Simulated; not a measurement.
# Sr3Pd: one candidate structure

Where does Sr3Pd go from the start given, anti-BiF3 (D0_3) type (Fm-3m, No. 225)?

Computed with an electronic-structure code (DFT PBE, scalar-relativistic, plane waves, PAW, unless a step's input says otherwise).

**1. Starting point**

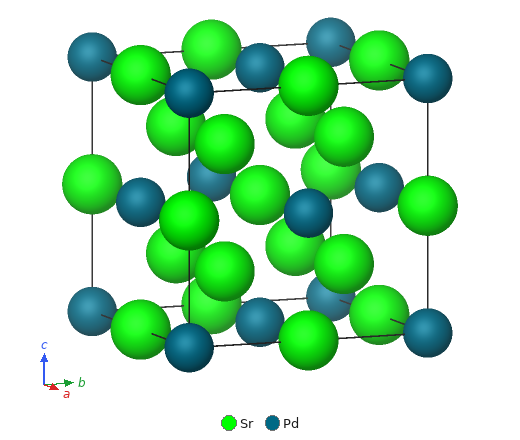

The starting structure, seen slightly off an axis (strontium green, palladium blue). Atoms on the faces are drawn again on the opposite ones. The cell drawn here is the conventional one.

Coordinates:

```
CELL_PARAMETERS angstrom
0.00000 3.99958 3.99958
3.99958 0.00000 3.99958
3.99958 3.99958 0.00000
ATOMIC_POSITIONS crystal
Sr 0.50000 0.50000 0.50000
Sr 0.25000 0.25000 0.25000
Sr 0.75000 0.75000 0.75000
Pd 0.00000 0.00000 0.00000
```

**2. Probe: one point at the start**

File input.yaml:

```yaml
crystal:
  lattice:
    - [0.0, 3.9995806833, 3.9995806833]
    - [3.9995806833, 0.0, 3.9995806833]
    - [3.9995806833, 3.9995806833, 0.0]
  atoms:
    - { symbol: Sr, position: [0.5, 0.5, 0.5] }
    - { symbol: Sr, position: [0.25, 0.25, 0.25] }
    - { symbol: Sr, position: [0.75, 0.75, 0.75] }
    - { symbol: Pd, position: [0.0, 0.0, 0.0] }
basis:
  ecutwfc: 420
kpoints:
  mp_grid: { grid: [4, 4, 4] }
hamiltonian:
  xc: pbe
scf:
  occupations: { method: gaussian, width: 0.1 }
  lower_state_search: "off"
output:
  forces: true
  stress: true
  eigenvalues: true
```

On the command line:

```sh
dft run input.yaml --threads 1 --pin off --max-ram 2560MiB --backend cpu --events-out ev --progress --plain --runs-dir out
```

The program printed (excerpt; [...] marks lines left out):

```text
[...]
SCF converged after 8 iterations
Free energy (F): -17605.256932 eV
[...]
E sigma→0 (E₀):  -17605.241295 eV
Entropy (-TS):   -0.031275 eV (-7.819 meV/atom)
Fermi energy:    9.330567 eV
[...]
--- Forces (eV/Å), atoms counted from 1 ---
  atom   1  Sr    -0.00000000     0.00000000    -0.00000000
  atom   2  Sr     0.00000000    -0.00000000    -0.00000000
  atom   3  Sr     0.00000000     0.00000000     0.00000000
  atom   4  Pd    -0.00000000    -0.00000000    -0.00000000
[...]
--- Stress (GPa, compression-positive) ---
        2.940366       0.000000      -0.000000
        0.000000       2.940366       0.000000
        0.000000       0.000000       2.940366
  P = ⅓ Tr σ = 2.9404 GPa (29.404 kbar)
--- Band table (eV; the first three rows and the last of 8) ---
[...]
```

It took 2.5 s on 1 thread of Arm Neoverse V1, shared host; peak memory 0.34 GiB.

From the probe: pressure 2.9 GPa, largest force 0.00 eV/Å, gap on this mesh none (metal). By this gap the next run takes a mesh of 10×10×10.

**3. Full relaxation**

input.yaml: that of step 2 with these lines changed.

```diff
@@ -13,3 +13,3 @@
 kpoints:
-  mp_grid: { grid: [4, 4, 4] }
+  mp_grid: { grid: [10, 10, 10] }
 hamiltonian:
@@ -18,3 +18,2 @@
   occupations: { method: gaussian, width: 0.1 }
-  lower_state_search: "off"
 output:
@@ -23 +22,6 @@
   eigenvalues: true
+relax:
+  adjacent_minimum: "off"
+  f_tol: 0.01
+  max_steps: 80
+  cell: { stress_tol: 0.05 }
```

On the command line:

```sh
dft run input.yaml --threads 1 --pin off --max-ram 2560MiB --backend cpu --events-out ev --progress --plain --runs-dir out
```

The program printed:

```text
Warning: RAYON_NUM_THREADS=1 ignored (pool sized by the plan → 1); use --threads N
Engine: dft, aarch64-unknown-linux-gnu
Pseudopotentials: kind: paw
Pseudopotential: Sr, paw, valence charge 10, recommended cutoff 420 eV (normal), Sr.paw
Pseudopotential: Pd, paw, valence charge 18, recommended cutoff 420 eV (normal), Pd.paw
Functional definition: PBE
  parameter kappa = 0.804
  parameter beta = 0.06672455060314922
  exchange = pbe_x(kappa = kappa, mu = beta*pi^2/3)
  correlation = pbe_c(beta = beta)
Crystal: 4 atoms, lattice volume = 127.960 Å³
Basis set: ecut = 420 eV, 2445 PW (Γ), exchange–correlation on 80×80×80 points (8 copies of the dense FFT grid, shifted against one another)
Bands: 29, of which v1, the nominal top of the filled ones, is band 24 counted from 1 (23 counted from 0)
Symmetry: 48 space group operations
Space group: Fm-3m (ITA 225), of the structure as read, at distance tolerance 5.0e-5 Å
k-points: 47 of 1000
Non-local potential: Sr, projectors of the file, l = 0: 3, l = 1: 2, l = 2: 2
Non-local potential: Pd, projectors of the file, l = 0: 2, l = 1: 2, l = 2: 2, l = 3: 1
PAW form: soft (Blöchl's): semilocal exchange-correlation on the pseudo side does not see the compensation charge
PAW one-centre angular grid: Sr, 110 points (default); XC on 64 Gauss nodes
PAW one-centre angular grid: Pd, 590 points (default); XC on 64 Gauss nodes
Initial density: superposition of atomic densities (neutral atoms: chi_scale 0, normalization atom), corrected by the library's trained network
Initial wavefunctions: pseudopotential atomic-orbital guess
Functional: x = pbe(κ = 0.804, μ = 0.2195149727645171), c = pbe(β = 0.06672455060314922)
SCF iter   1: F=—  HF=-17605.213178 eV  |F-HF|=—  |Δ(HF+E_count)|=         —  Δρ=3.31e-3  dr2=2.04e-2  ethr=1.77e-3  ⟨swp⟩=8.8  Hψ=7136  notcnv=0
preconditioner: auto → Kerker (q_TF=auto, 2.317 Å⁻¹)  [metal: Δε(μ)=0.008 eV  Ē_g=11.552 eV  σ=0.100 eV  W_gap=0.04  n_scr=26 (ndim 8)  ℏωp=19.1 eV  f_vac=0.000  D(μ)=5.46/eV (n_scr^D=58)]
SCF iter   2: F=—  HF=-17605.215597 eV  |F-HF|=—  |Δ(HF+E_count)|=   2.42e-3  Δρ=1.72e-3  dr2=6.73e-3  ethr=4.24e-5  ⟨swp⟩=2.5  Hψ=2435  notcnv=0  defer=1
SCF iter   3: F=—  HF=-17605.214803 eV  |F-HF|=—  |Δ(HF+E_count)|=   7.94e-4  Δρ=3.61e-4  dr2=3.76e-4  ethr=1.40e-5  ⟨swp⟩=2.0  Hψ=1716  notcnv=0  defer=1
SCF iter   4: F=—  HF=-17605.214733 eV  |F-HF|=—  |Δ(HF+E_count)|=   7.05e-5  Δρ=1.53e-4  dr2=8.76e-5  ethr=7.84e-7  ⟨swp⟩=2.6  Hψ=2062  notcnv=0  defer=1
SCF iter   5: F=—  HF=-17605.214709 eV  |F-HF|=—  |Δ(HF+E_count)|=   2.37e-5  Δρ=6.73e-5  dr2=6.07e-6  ethr=1.82e-7  ⟨swp⟩=2.3  Hψ=2103  notcnv=0  defer=1
SCF iter   6: F=—  HF=-17605.214708 eV  |F-HF|=—  |Δ(HF+E_count)|=   8.70e-7  Δρ=3.11e-5  dr2=2.47e-6  ethr=1.26e-8  ⟨swp⟩=2.3  Hψ=2308  notcnv=0  defer=1
SCF iter   7: F=—  HF=-17605.214708 eV  |F-HF|=—  |Δ(HF+E_count)|=   2.09e-7  Δρ=1.04e-5  dr2=2.55e-7  ethr=5.14e-9  ⟨swp⟩=2.0  Hψ=1455  notcnv=0  defer=1
SCF iter   8: F=-17605.214708 eV  HF=-17605.214708 eV  |F-HF|=7.14e-9  |Δ(HF+E_count)|=   2.32e-8  Δρ=1.88e-6  dr2=8.38e-9  ethr=2.08e-10  ⟨swp⟩=7.4  Hψ=5824  notcnv=0
SCF 1 converged in 8 iterations: F = -17605.214708 eV  dr2 = 8.38e-9
relax step   1: F+E_penalty+E_count = -17605.21470791 eV  Δ(F+E_penalty+E_count) = +0.000e0 eV  max|allowed force component| = 1.214e-17 eV/Å  Δτ_max = 0.0000 Å  P = +2.357 GPa  Ω = 127.960 Å³  (8 SCF iters, dr2 threshold 1.00e-7 eV, accepted)
Crystal: 4 atoms, lattice volume = 136.135 Å³
Basis set: ecut = 420 eV, 2685 PW (Γ), exchange–correlation on 80×80×80 points (8 copies of the dense FFT grid, shifted against one another)
Initial density: handed on by an earlier stage of this run
Initial wavefunctions: those handed on with the density
iter 1 solved again at ethr=1.58e-3 eV; its pass at ethr=3.10e-3 eV (dr2=7.57e-1 eV) is discarded
SCF iter   1: F=—  HF=-17605.410861 eV  |F-HF|=—  |Δ(HF+E_count)|=         —  Δρ=1.64e-2  dr2=7.63e-1  ethr=1.58e-3  ⟨swp⟩=1.0  Hψ=7336  notcnv=0
preconditioner: auto → Kerker (q_TF=auto, 2.293 Å⁻¹)  [metal: Δε(μ)=0.006 eV  Ē_g=3.184 eV  σ=0.100 eV  W_gap=0.04  n_scr=26 (ndim 8)  ℏωp=12.7 eV  f_vac=0.000  D(μ)=5.61/eV (n_scr^D=58)]
SCF iter   2: F=—  HF=-17605.323077 eV  |F-HF|=—  |Δ(HF+E_count)|=   8.78e-2  Δρ=1.09e-2  dr2=1.45e-1  ethr=1.58e-3  ⟨swp⟩=2.1  Hψ=1952  notcnv=0
SCF iter   3: F=—  HF=-17605.304272 eV  |F-HF|=—  |Δ(HF+E_count)|=   1.88e-2  Δρ=2.53e-3  dr2=1.84e-2  ethr=3.01e-4  ⟨swp⟩=2.0  Hψ=2159  notcnv=0
SCF iter   4: F=—  HF=-17605.300758 eV  |F-HF|=—  |Δ(HF+E_count)|=   3.51e-3  Δρ=1.25e-3  dr2=3.10e-3  ethr=3.83e-5  ⟨swp⟩=2.0  Hψ=1733  notcnv=0
SCF iter   5: F=—  HF=-17605.300498 eV  |F-HF|=—  |Δ(HF+E_count)|=   2.60e-4  Δρ=2.80e-4  dr2=3.31e-4  ethr=6.45e-6  ⟨swp⟩=2.0  Hψ=1690  notcnv=0
SCF iter   6: F=—  HF=-17605.300463 eV  |F-HF|=—  |Δ(HF+E_count)|=   3.53e-5  Δρ=1.56e-4  dr2=9.79e-5  ethr=6.90e-7  ⟨swp⟩=1.0  Hψ=1361  notcnv=0
SCF iter   7: F=—  HF=-17605.300450 eV  |F-HF|=—  |Δ(HF+E_count)|=   1.31e-5  Δρ=1.88e-5  dr2=1.46e-6  ethr=2.04e-7  ⟨swp⟩=2.0  Hψ=1691  notcnv=0
SCF iter   8: F=-17605.300450 eV  HF=-17605.300450 eV  |F-HF|=3.11e-8  |Δ(HF+E_count)|=   7.24e-8  Δρ=3.42e-6  dr2=3.81e-8  ethr=8.33e-10  ⟨swp⟩=7.8  Hψ=6524  notcnv=0
SCF 2 converged in 8 iterations: F = -17605.300450 eV  dr2 = 3.81e-8
relax step   2: F+E_penalty+E_count = -17605.30044982 eV  Δ(F+E_penalty+E_count) = -8.574e-2 eV  max|allowed force component| = 7.633e-17 eV/Å  Δτ_max = 0.0000 Å  P = +1.078 GPa  Ω = 136.135 Å³  energy of the carried Pulay correction = -5.231e-4 eV  (8 SCF iters, dr2 threshold 4.00e-7 eV, accepted)
Crystal: 4 atoms, lattice volume = 143.874 Å³
Basis set: ecut = 420 eV, 2741 PW (Γ), exchange–correlation on 80×80×80 points (8 copies of the dense FFT grid, shifted against one another)
iter 1 solved again at ethr=1.30e-3 eV; its pass at ethr=3.10e-3 eV (dr2=6.23e-1 eV) is discarded
SCF iter   1: F=—  HF=-17605.416173 eV  |F-HF|=—  |Δ(HF+E_count)|=         —  Δρ=1.43e-2  dr2=6.25e-1  ethr=1.30e-3  ⟨swp⟩=1.0  Hψ=7586  notcnv=0
preconditioner: auto → Kerker (q_TF=auto, 2.272 Å⁻¹)  [metal: Δε(μ)=0.024 eV  Ē_g=3.039 eV  σ=0.100 eV  W_gap=0.13  n_scr=26 (ndim 8)  ℏωp=12.4 eV  f_vac=0.000  D(μ)=5.84/eV (n_scr^D=58)]
SCF iter   2: F=—  HF=-17605.348441 eV  |F-HF|=—  |Δ(HF+E_count)|=   6.77e-2  Δρ=1.01e-2  dr2=1.37e-1  ethr=1.30e-3  ⟨swp⟩=2.1  Hψ=1945  notcnv=0
SCF iter   3: F=—  HF=-17605.330989 eV  |F-HF|=—  |Δ(HF+E_count)|=   1.75e-2  Δρ=2.18e-3  dr2=1.52e-2  ethr=2.85e-4  ⟨swp⟩=2.0  Hψ=2106  notcnv=0
SCF iter   4: F=—  HF=-17605.328073 eV  |F-HF|=—  |Δ(HF+E_count)|=   2.92e-3  Δρ=1.11e-3  dr2=2.63e-3  ethr=3.16e-5  ⟨swp⟩=2.0  Hψ=1737  notcnv=0
SCF iter   5: F=—  HF=-17605.327856 eV  |F-HF|=—  |Δ(HF+E_count)|=   2.17e-4  Δρ=2.53e-4  dr2=2.90e-4  ethr=5.48e-6  ⟨swp⟩=2.0  Hψ=1685  notcnv=0
SCF iter   6: F=—  HF=-17605.327827 eV  |F-HF|=—  |Δ(HF+E_count)|=   2.87e-5  Δρ=1.32e-4  dr2=7.65e-5  ethr=6.03e-7  ⟨swp⟩=1.1  Hψ=1367  notcnv=0
SCF iter   7: F=—  HF=-17605.327818 eV  |F-HF|=—  |Δ(HF+E_count)|=   9.89e-6  Δρ=1.55e-5  dr2=1.07e-6  ethr=1.59e-7  ⟨swp⟩=2.0  Hψ=1705  notcnv=0
SCF iter   8: F=-17605.327817 eV  HF=-17605.327817 eV  |F-HF|=3.16e-8  |Δ(HF+E_count)|=   6.21e-8  Δρ=3.19e-6  dr2=3.78e-8  ethr=8.33e-10  ⟨swp⟩=7.4  Hψ=6214  notcnv=0
SCF 3 converged in 8 iterations: F = -17605.327817 eV  dr2 = 3.78e-8
relax step   3: F+E_penalty+E_count = -17605.32781742 eV  Δ(F+E_penalty+E_count) = -2.737e-2 eV  max|allowed force component| = 7.344e-17 eV/Å  Δτ_max = 0.0000 Å  P = +0.111 GPa  Ω = 143.874 Å³  energy of the carried Pulay correction = -9.894e-4 eV  (8 SCF iters, dr2 threshold 4.00e-7 eV, accepted)
Crystal: 4 atoms, lattice volume = 144.816 Å³
iter 1 solved again at ethr=1.89e-5 eV; its pass at ethr=3.10e-3 eV (dr2=9.08e-3 eV) is discarded
SCF iter   1: F=—  HF=-17605.329341 eV  |F-HF|=—  |Δ(HF+E_count)|=         —  Δρ=1.80e-3  dr2=1.00e-2  ethr=1.89e-5  ⟨swp⟩=1.0  Hψ=5788  notcnv=0
preconditioner: auto → Kerker (q_TF=auto, 2.270 Å⁻¹)  [metal: Δε(μ)=0.010 eV  Ē_g=2.771 eV  σ=0.100 eV  W_gap=0.06  n_scr=26 (ndim 8)  ℏωp=12.3 eV  f_vac=0.000  D(μ)=6.08/eV (n_scr^D=58)]
SCF iter   2: F=—  HF=-17605.328279 eV  |F-HF|=—  |Δ(HF+E_count)|=   1.06e-3  Δρ=4.99e-4  dr2=1.10e-3  ethr=1.89e-5  ⟨swp⟩=2.0  Hψ=1523  notcnv=0
SCF iter   3: F=—  HF=-17605.328131 eV  |F-HF|=—  |Δ(HF+E_count)|=   1.48e-4  Δρ=1.72e-4  dr2=1.18e-4  ethr=2.28e-6  ⟨swp⟩=1.9  Hψ=1481  notcnv=0
SCF iter   4: F=—  HF=-17605.328113 eV  |F-HF|=—  |Δ(HF+E_count)|=   1.81e-5  Δρ=2.96e-5  dr2=1.26e-6  ethr=2.46e-7  ⟨swp⟩=2.0  Hψ=1738  notcnv=0
SCF iter   5: F=—  HF=-17605.328106 eV  |F-HF|=—  |Δ(HF+E_count)|=   6.50e-6  Δρ=5.78e-6  dr2=1.36e-7  ethr=2.62e-9  ⟨swp⟩=2.5  Hψ=2149  notcnv=0
SCF iter   6: F=-17605.328106 eV  HF=-17605.328106 eV  |F-HF|=3.27e-9  |Δ(HF+E_count)|=   1.26e-8  Δρ=1.59e-6  dr2=7.02e-9  ethr=6.38e-11  ⟨swp⟩=7.4  Hψ=6548  notcnv=0
SCF 4 converged in 6 iterations: F = -17605.328106 eV  dr2 = 7.02e-9
relax step   4: F+E_penalty+E_count = -17605.32810603 eV  Δ(F+E_penalty+E_count) = -2.886e-4 eV  max|allowed force component| = 7.633e-17 eV/Å  Δτ_max = 0.0000 Å  P = +0.007 GPa  Ω = 144.816 Å³  energy of the carried Pulay correction = -1.044e-3 eV  (6 SCF iters, dr2 threshold 3.06e-8 eV, accepted)
Initial wavefunctions: pseudopotential atomic-orbital guess (no wavefunctions were taken with the density)
iter 1 solved again at ethr=5.74e-6 eV; its pass at ethr=3.10e-3 eV (dr2=2.75e-3 eV) is discarded
SCF iter   1: F=—  HF=-17605.328773 eV  |F-HF|=—  |Δ(HF+E_count)|=         —  Δρ=1.93e-4  dr2=2.03e-6  ethr=5.74e-6  ⟨swp⟩=3.0  Hψ=10837  notcnv=0
eigensolver tolerance schedule: the retry pair's looser diagonalisation over-reported the residual by 1352.39 of it (diagonalisation noise at an unbounded share of the residual, at the tolerance the schedule requests for it); recorded, not acted on — ethr = c·dr2/N_el stays at c = 1.0e-1
preconditioner: auto → Kerker (q_TF=auto, 2.270 Å⁻¹)  [metal: Δε(μ)=0.022 eV  Ē_g=2.739 eV  σ=0.100 eV  W_gap=0.12  n_scr=26 (ndim 8)  ℏωp=12.3 eV  f_vac=0.000  D(μ)=6.11/eV (n_scr^D=58)]
SCF iter   2: F=—  HF=-17605.329040 eV  |F-HF|=—  |Δ(HF+E_count)|=   2.67e-4  Δρ=9.79e-5  dr2=5.21e-7  ethr=4.24e-9  ⟨swp⟩=2.9  Hψ=2725  notcnv=0
SCF iter   3: F=—  HF=-17605.329135 eV  |F-HF|=—  |Δ(HF+E_count)|=   9.41e-5  Δρ=6.71e-6  dr2=3.17e-8  ethr=1.08e-9  ⟨swp⟩=2.2  Hψ=2344  notcnv=0
SCF iter   4: F=—  HF=-17605.329135 eV  |F-HF|=—  |Δ(HF+E_count)|=   1.31e-7  Δρ=1.84e-6  dr2=1.76e-9  ethr=6.60e-11  ⟨swp⟩=2.0  Hψ=1633  notcnv=0
SCF iter   5: F=—  HF=-17605.329135 eV  |F-HF|=—  |Δ(HF+E_count)|=   2.18e-9  Δρ=2.40e-7  dr2=1.02e-10  ethr=3.67e-12  ⟨swp⟩=2.2  Hψ=2184  notcnv=0
SCF iter   6: F=-17605.329135 eV  HF=-17605.329135 eV  |F-HF|=3.64e-12  |Δ(HF+E_count)|=  8.73e-11  Δρ=9.05e-8  dr2=1.82e-11  ethr=1.00e-12  ⟨swp⟩=5.8  Hψ=5541  notcnv=0
SCF 5 converged in 6 iterations: F = -17605.329135 eV  dr2 = 1.82e-11
relax step   5: F+E_penalty+E_count = -17605.32913465 eV  Δ(F+E_penalty+E_count) = -1.029e-3 eV  max|allowed force component| = 5.956e-17 eV/Å  Δτ_max = 0.0000 Å  P = +0.011 GPa  Ω = 144.816 Å³  stress off target by 1.14e-2 GPa  SCF on the basis re-selected at this cell (its energy is not comparable with the rows above)  (6 SCF iters)
basis re-selected at this cell: Δ(F+E_penalty+E_count) = -1.029e-3 eV, ΔP = +0.005 GPa vs the last step (what re-selecting the basis moved, of the pressure what is left beyond the Pulay correction that the steps carried, after the strain that the cell walked since its last selection, with what the two solves' SCF thresholds leave and, on support functions, any second-order correction that the steps lacked; it is no measure of the basis error at this ecutwfc). This SCF's stress stands 1.14e-2 GPa from its target on what of the cell is left free (relax.cell.stress_tol is 5.00e-2 GPa) and its largest allowed force component is 5.96e-17 eV/Å (relax.f_tol is 1.00e-2 eV/Å): within both
SCF converged after 6 iterations
Free energy (F): -17605.329135 eV
Harris-Foulkes:  -17605.329135 eV  (|F-HF|=3.64e-12)
Internal energy: -17605.298571 eV  (E = F + TS)
E sigma→0 (E₀):  -17605.313853 eV
Entropy (-TS):   -0.030564 eV (-7.641 meV/atom)
Fermi energy:    8.095991 eV
--- Per-component energies (eV) ---
  E_band       = -652.146297
  E_kinetic    = 1243.560351
  E_local      = -5186.078650  (includes V_loc(G=0)·N_el)
  E_nonlocal   = 825.938392
  E_hartree    = 1804.578597
  E_xc         = -684.426015
  E_vxc        = -691.994052  (∫ρ·V_xc dr)
  E_paw        = -11835.044198  (= ΣΔE_a)
  E_vpaw       = -452.729805  (= ΣTr[D̂ρ^β])
  E_aug_tail   = 0.000195  (compensation charges beyond the density's cutoff)
  E_ewald      = -3773.827242
  E_smearing   = -0.030564  (= −TS)
  E_closure    = 0.000000  (closes the sum)
  Σ components = -17605.329135   (vs F -17605.329135, Δ=0.00e0)
--- Forces (eV/Å), atoms counted from 1 ---
  atom   1  Sr     0.00000000    -0.00000000     0.00000000
  atom   2  Sr    -0.00000000    -0.00000000    -0.00000000
  atom   3  Sr     0.00000000     0.00000000     0.00000000
  atom   4  Pd     0.00000000    -0.00000000     0.00000000
  max |Σ_I F_I| component: 1.16e-17 eV/Å
--- Stress (GPa, compression-positive) ---
        0.011376       0.000000       0.000000
        0.000000       0.011376       0.000000
        0.000000       0.000000       0.011376
  P = ⅓ Tr σ = 0.0114 GPa (0.114 kbar)
--- Band table (eV; the first three rows and the last of 47) ---
  k-point 0: bands = ["-75.6117", "-41.3389", "-41.3389", "-41.3389", "-28.5530", "-28.0231", "-28.0088", "-10.6449", "-10.6449", "-10.6449", "-10.1114", "-10.1114", "-10.1114", "-9.9448", "-9.9448", "-9.9448", "3.8689", "5.9214", "5.9214", "6.1123", "6.1123", "6.1123", "8.4191", "8.4191", "8.4191", "8.7003", "8.7003", "9.4672", "9.4672"]
  k-point 1: bands = ["-75.6117", "-41.3389", "-41.3389", "-41.3389", "-28.5526", "-28.0230", "-28.0093", "-10.6477", "-10.6477", "-10.6467", "-10.1065", "-10.1065", "-10.1002", "-9.9553", "-9.9468", "-9.9468", "3.9586", "5.9388", "5.9388", "6.1000", "6.1137", "6.1137", "8.2259", "8.3182", "8.3182", "8.8552", "8.8552", "9.3893", "9.4449"]
  k-point 2: bands = ["-75.6117", "-41.3389", "-41.3389", "-41.3389", "-28.5515", "-28.0228", "-28.0108", "-10.6549", "-10.6549", "-10.6499", "-10.0936", "-10.0936", "-10.0720", "-9.9832", "-9.9524", "-9.9524", "4.2192", "5.9838", "5.9838", "6.0725", "6.1184", "6.1184", "7.7710", "8.2013", "8.2013", "9.1027", "9.1027", "9.2022", "9.4108"]
  k-point 46: bands = ["-75.6117", "-41.3389", "-41.3389", "-41.3389", "-28.5472", "-28.0201", "-28.0180", "-10.7105", "-10.6710", "-10.6374", "-10.1350", "-10.0114", "-9.9980", "-9.9924", "-9.9804", "-9.9758", "5.8504", "5.8743", "5.9710", "6.0369", "6.1610", "6.1751", "6.9777", "7.4370", "7.6688", "8.9594", "9.1698", "9.2085", "9.5768"]
--- Relaxed structure (4 steps of the walk, 4 accepted, 1 SCFs on fresh bases) ---
  F+E_penalty+E_count = -17605.32913465 eV   max|allowed force component| = 5.956e-17 eV/Å   (the final SCF, on the basis selected at the relaxed cell)
  cell:  # Å, volume = 144.8160 Å³
    - [-1.0819704051101727e-33, 4.168011204811224, 4.168011204811224]
    - [4.168011204811224, -2.9991041324871384e-33, 4.168011204811224]
    - [4.168011204811224, 4.168011204811224, -1.827964716801293e-33]
  atoms:
    - { symbol: Sr, position: [0.5, 0.5, 0.5] }
    - { symbol: Sr, position: [0.25, 0.25, 0.25] }
    - { symbol: Sr, position: [0.7500000000000001, 0.7500000000000001, 0.7500000000000001] }
    - { symbol: Pd, position: [4.7274465503265904e-36, -1.0742939919912868e-34, 1.764356513741646e-35] }
```

Wall time 50 s (1 thread of Arm Neoverse V1, shared host); peak memory 0.47 GiB.

Step by step:

```csv
step,E - E(step 1) (eV/cell),largest force component (eV/Å),pressure (GPa),volume (Å³)
1,0.0000,0.0000,2.36,127.96
2,-0.0857,0.0000,1.08,136.13
3,-0.1131,0.0000,0.11,143.87
4,-0.1134,0.0000,0.01,144.82
5,-0.1144,0.0000,0.01,144.82
```

Step 1 is the start. Step 5 repeats the geometry before it on a plane-wave basis chosen anew for that cell, so its energy need not be comparable with the rows above.

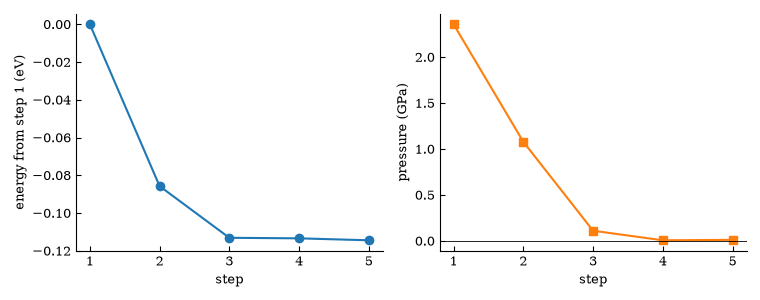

Energy and pressure along the relaxation.

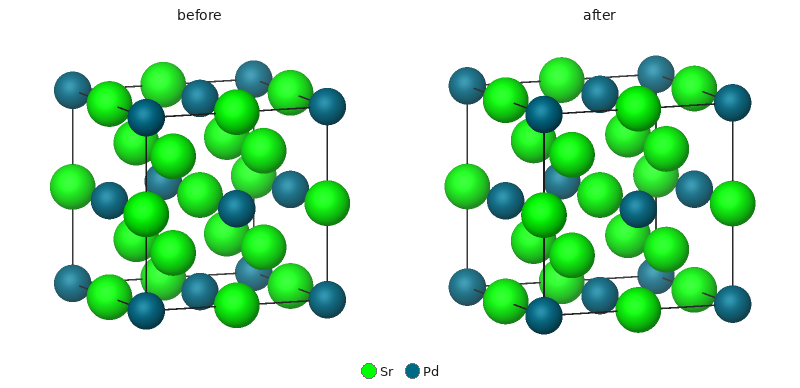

The structure before (left) and after (right) the relaxation, drawn at the same scale.

Lengths and angles in the start's conventional setting:

|  | before | after | change |
| --- | --- | --- | --- |
| a (Å) | 7.999 | 8.336 | +4.2 % |
| b (Å) | 7.999 | 8.336 | +4.2 % |
| c (Å) | 7.999 | 8.336 | +4.2 % |
| volume (Å³/atom) | 31.99 | 36.20 | +13.2 % |
| shortest distance (Å) | 3.464 | 3.610 | +4.2 % |
| space group (0.01 Å) | Fm-3m | Fm-3m | same |

Forces and stress were held to the start's 48 operations: a distortion of lower symmetry was not tested.

**4. A further run, with the input changed**

input.yaml: that of step 3 with these lines changed.

```diff
@@ -13,3 +13,3 @@
 kpoints:
-  mp_grid: { grid: [10, 10, 10] }
+  mp_grid: { grid: [0, 10, 10] }
 hamiltonian:
@@ -18,6 +18,7 @@
   occupations: { method: gaussian, width: 0.1 }
+  max_iter: 60
 output:
   forces: true
+  eigenvalues: true
   stress: true
-  eigenvalues: true
 relax:
```

On the command line:

```sh
dft run input.yaml --threads 1 --pin off --max-ram 2560MiB --backend cpu --events-out ev --progress --plain --runs-dir out
```

The program printed:

```text
Error: invalid value for `kpoints.mp_grid.grid`: each dimension must be in 1..=255
```

Wall time 0.6 s (1 thread of Arm Neoverse V1, shared host); peak memory 0.071 GiB.

**5. Diagnosis**

The program refused the input before any cycle. The line that matters: «invalid value for `kpoints.mp_grid.grid`: each dimension must be in 1..=255»

In the input, kpoints.mp_grid.grid is [0, 10, 10]. The mesh can't be built from what was typed.

What to do: set kpoints.mp_grid.grid to [10, 10, 10].

(Continued in part 2 of 2.)
